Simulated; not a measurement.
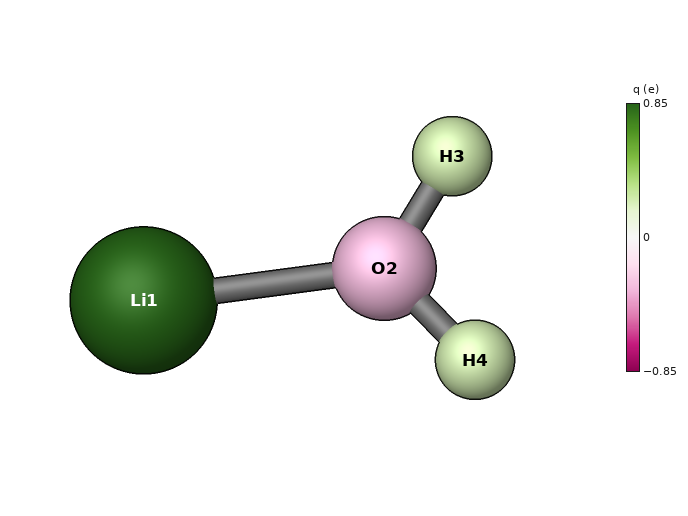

Atoms are coloured by their Mulliken charges. Charge +1, singlet. The computed structure is the end point of a PBE-D4/def2-SVP optimisation. No frequency run is at hand to confirm it as a minimum. Method: RKS PBE-D4/def2-SVP.

Give the Mulliken charges atom by atom.

| atom | value (e) |
| --- | --- |
| Li1 | 0.84 |
| O2 | −0.32 |
| H3 | 0.24 |
| H4 | 0.24 |

Mulliken values depend strongly on the basis set and can even reverse the polarity of a bond.

Timing: the run behind this (4 atoms in its input) took 8.5 s of wall time on 2 threads of Arm Neoverse V1. The host was shared, so the time is rough. The program was a development build.
